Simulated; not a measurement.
## Single-point calculation, with input and output: ZnS

System: ZnS (4 atoms in the cell).
Method: DFT, PBE, dispersion d4, plane waves, PAW, no spin polarisation.

The structure was built on a prototype by a generator. The geometry comes from this level: r2SCAN. It belongs to a series of runs on one base structure; here: hamiltonian.dispersion = d4. Figures and captions count atoms from 1; the log counts them from 0 in places.

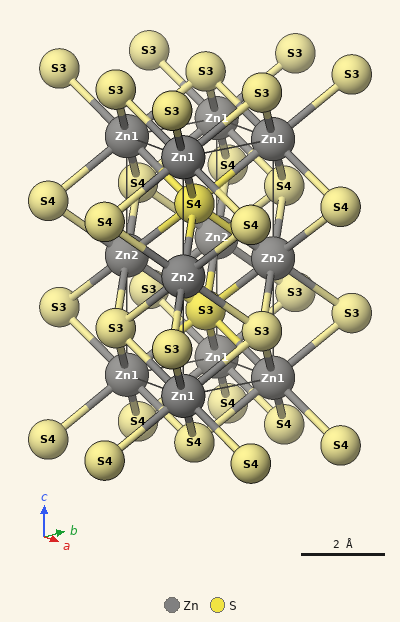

Figure 1. The structure (ball-and-stick view of the cell of the calculation, seen slightly off an axis; neighbours outside the cell are drawn fainter; atoms are numbered from 1 in the order of the input). An atom can appear more than once, as a periodic image.

Key numbers

```csv
quantity,value
outcome,converged
space group (tolerance 0.01 Å),P6₃/mmc (194)
electrons treated,36
free energy,−8445.5458 eV
Fermi energy,8.381 eV
gap on the k-point mesh,0.37 eV
pressure,−1.19 GPa
largest force (length of the vector),under 0.001 eV/Å
hardware,"4 threads of Arm Neoverse N1, 112 GiB of memory available, shared host"
wall time,1.1 s (CPU time 3.7 s)
peak memory,0.34 GiB
```

Settings chosen away from the usual ones: hamiltonian.dispersion = d4.

Input file
```yaml
crystal:
  lattice:
    - [3.5895904813, 0.0, 0.0]
    - [-1.7947952406, 3.108676546, 0.0]
    - [0.0, 0.0, 5.879997321]
  atoms:
    - { symbol: Zn, position: [0.0, 0.0, 0.0] }
    - { symbol: Zn, position: [0.0, 0.0, 0.5] }
    - { symbol: S, position: [0.3333333333, 0.6666666667, 0.25] }
    - { symbol: S, position: [0.6666666667, 0.3333333333, 0.75] }
kpoints:
  mp_grid: { grid: [6, 6, 4] }
hamiltonian:
  xc: pbe
  dispersion: d4
scf:
  occupations: { method: fixed }
  n_extra_bands: 5
output:
  forces: true
  stress: true
  eigenvalues: true
```

Launched with:
```bash
dft run input.yaml --threads 4 --pin off --max-ram 3686MiB --backend cpu --events-out ev --progress --plain --runs-dir out
```

Output
```
scf.n_extra_bands = 5 over 18 filled bands (N_el = 36.0): the run solves 23 bands
Engine: dft, aarch64-unknown-linux-gnu
Pseudopotentials: kind: paw
Pseudopotential: Zn, paw, valence charge 12, recommended cutoff 420 eV (normal), Zn.paw
Pseudopotential: S, paw, valence charge 6, recommended cutoff 420 eV (normal), S.paw
Functional definition: PBE
  parameter kappa = 0.804
  parameter beta = 0.06672455060314922
  exchange = pbe_x(kappa = kappa, mu = beta*pi^2/3)
  correlation = pbe_c(beta = beta)
Crystal: 4 atoms, lattice volume = 65.614 Å³
Basis set: ecut = 420 eV, 1285 PW (Γ), exchange–correlation on 48×48×80 points (8 copies of the dense FFT grid, shifted against one another)
Bands: 23, of which v1, the nominal top of the filled ones, is band 18 counted from 1 (17 counted from 0)
Symmetry: 24 space group operations
Space group: P63/mmc (ITA 194), of the structure as read, at distance tolerance 4.0e-5 Å
k-points: 21 of 144
Non-local potential: Zn, projectors of the file, l = 0: 2, l = 1: 2, l = 2: 3, l = 3: 1
Non-local potential: S, projectors of the file, l = 0: 2, l = 1: 2, l = 2: 2
PAW form: soft (Blöchl's): semilocal exchange-correlation on the pseudo side does not see the compensation charge
PAW one-centre angular grid: Zn, 590 points (default); XC on 64 Gauss nodes
PAW one-centre angular grid: S, 110 points (default); XC on 64 Gauss nodes
Initial density: superposition of atomic densities (neutral atoms: chi_scale 0, normalization atom), corrected by the library's trained network
Initial wavefunctions: pseudopotential atomic-orbital guess
Functional: x = pbe(κ = 0.804, μ = 0.2195149727645171), c = pbe(β = 0.06672455060314922)
SCF iter   1: F=—  HF=-8445.546941 eV  |F-HF|=—  |Δ(HF+E_count)|=         —  Δρ=2.63e-3  dr2=6.67e-3  ethr=1.77e-3  ⟨swp⟩=4.8  Hψ=1939  notcnv=0  defer=61
preconditioner: auto → Resta (q_TF=auto, 2.469 Å⁻¹)  ε∞=7.3  [insulator: Δε(μ)=0.423 eV  Ē_g=10.950 eV  n_scr=22 (ndim 8)  ℏωp=27.5 eV  f_vac=0.000  ε∞_Penn≈7.3]
SCF iter   2: F=—  HF=-8445.545928 eV  |F-HF|=—  |Δ(HF+E_count)|=   1.01e-3  Δρ=1.22e-3  dr2=1.01e-3  ethr=1.85e-5  ⟨swp⟩=2.3  Hψ=1021  notcnv=0  defer=63
SCF iter   3: F=—  HF=-8445.545807 eV  |F-HF|=—  |Δ(HF+E_count)|=   1.22e-4  Δρ=5.95e-4  dr2=2.82e-4  ethr=2.79e-6  ⟨swp⟩=2.0  Hψ=846  notcnv=0  defer=63
SCF iter   4: F=—  HF=-8445.545723 eV  |F-HF|=—  |Δ(HF+E_count)|=   8.42e-5  Δρ=2.31e-4  dr2=3.48e-5  ethr=7.83e-7  ⟨swp⟩=2.0  Hψ=812  notcnv=0  defer=50
SCF iter   5: F=—  HF=-8445.545794 eV  |F-HF|=—  |Δ(HF+E_count)|=   7.14e-5  Δρ=6.16e-5  dr2=2.48e-6  ethr=9.66e-8  ⟨swp⟩=2.0  Hψ=818  notcnv=0  defer=21
SCF iter   6: F=-8445.545794 eV  HF=-8445.545794 eV  |F-HF|=3.17e-8  |Δ(HF+E_count)|=   2.32e-7  Δρ=1.06e-5  dr2=7.80e-8  ethr=2.78e-10  ⟨swp⟩=7.7  Hψ=2865  notcnv=0
SCF 1 converged in 6 iterations: F = -8445.545794 eV  dr2 = 7.80e-8
  greatest PAW one-centre occupation: 0.987 electrons in one spin orbital (limit 2), on the Zn atom at site 0 (counted from 0), in its partial waves of l = 2
```

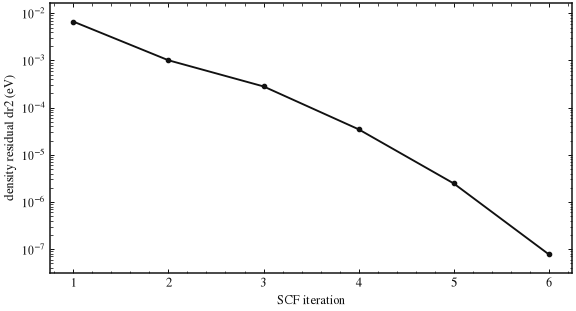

Figure 2. Convergence of the self-consistent field: density residual dr2 against the SCF iteration. The residual falls at every step.

```
SCF converged after 6 iterations
Free energy (F): -8445.545794 eV
Harris-Foulkes:  -8445.545794 eV  (|F-HF|=3.17e-8)
Internal energy: -8445.545794 eV  (E = F + TS)
E sigma→0 (E₀):  -8445.545794 eV
Fermi energy:    8.380998 eV
--- Per-component energies (eV) ---
  E_band       = 91.982300
  E_kinetic    = 476.876957
  E_local      = -3665.540228  (includes V_loc(G=0)·N_el)
  E_nonlocal   = 1291.306602
  E_hartree    = 1540.897189
  E_xc         = -467.906865
  E_vxc        = -278.171101  (∫ρ·V_xc dr)
  E_paw        = -4862.572378  (= ΣΔE_a)
  E_vpaw       = -814.283679  (= ΣTr[D̂ρ^β])
  E_aug_tail   = -0.000750  (compensation charges beyond the density's cutoff)
  E_ewald      = -2757.146901
  E_disp       = -1.459420  (pairwise vdW)
  E_smearing   = -0.000000  (= −TS)
  E_closure    = -0.000000  (closes the sum)
  Σ components = -8445.545794   (vs F -8445.545794, Δ=0.00e0)
--- Forces (eV/Å), atoms counted from 1 ---
  atom   1  Zn     0.00000000     0.00000000     0.00000000
  atom   2  Zn     0.00000000    -0.00000000    -0.00000000
  atom   3  S      0.00000000     0.00000000     0.00000000
  atom   4  S     -0.00000000    -0.00000000     0.00000000
  max |Σ_I F_I| component: 1.85e-17 eV/Å
--- Stress (GPa, compression-positive) ---
       -1.053783       0.000000       0.000000
        0.000000      -1.053783       0.000000
        0.000000       0.000000      -1.450133
  P = ⅓ Tr σ = -1.1859 GPa (-11.859 kbar)
--- Band table (eV; the first three rows and the last of 21) ---
  k-point 0: bands = ["-5.5232", "-3.8442", "1.1854", "1.6522", "1.6522", "1.7416", "2.0322", "2.0322", "2.0454", "2.0454", "2.2539", "2.2539", "3.1830", "7.6646", "7.6646", "7.7634", "8.2761", "8.2761", "9.9576", "12.0297", "14.9863", "14.9863", "16.7580"]
  k-point 1: bands = ["-5.3408", "-4.1887", "1.5470", "1.7110", "1.7110", "1.7891", "1.9948", "1.9948", "2.0564", "2.0564", "2.2062", "2.2062", "3.4230", "6.4260", "7.7779", "7.7779", "8.2100", "8.2100", "11.0509", "12.1467", "14.9472", "14.9472", "16.0277"]
  k-point 2: bands = ["-4.8367", "-4.8367", "1.8356", "1.8356", "1.8556", "1.8556", "1.8556", "1.8556", "2.1210", "2.1210", "2.1210", "2.1210", "4.5749", "4.5749", "8.0176", "8.0176", "8.0176", "8.0176", "12.0704", "12.0704", "15.1736", "15.1736", "15.1736"]
  k-point 20: bands = ["-3.5776", "-3.5776", "1.6797", "1.6797", "1.9063", "1.9063", "1.9337", "1.9337", "2.1424", "2.1424", "2.4592", "2.4592", "3.2600", "3.2600", "4.2422", "4.2422", "7.9843", "7.9843", "12.0879", "12.0879", "12.8619", "12.8619", "16.3308"]
```

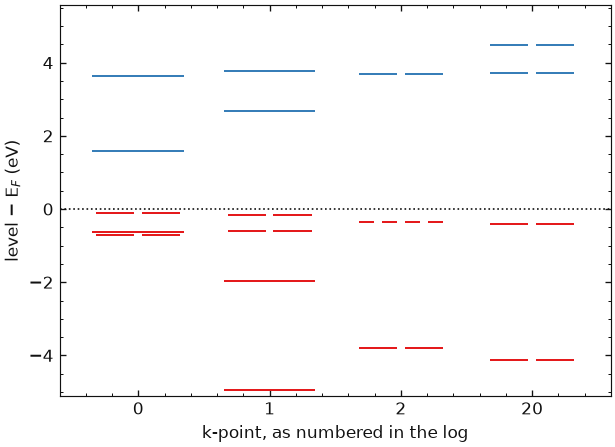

Figure 3. Kohn–Sham levels near the Fermi level (dotted) at the few k-points that the log prints; levels within 0.02 eV of each other stand side by side. Among these points the highest filled and lowest empty levels are 1.68 eV apart; the gap on the full mesh, 0.37 eV, has an edge at a point that isn't printed.
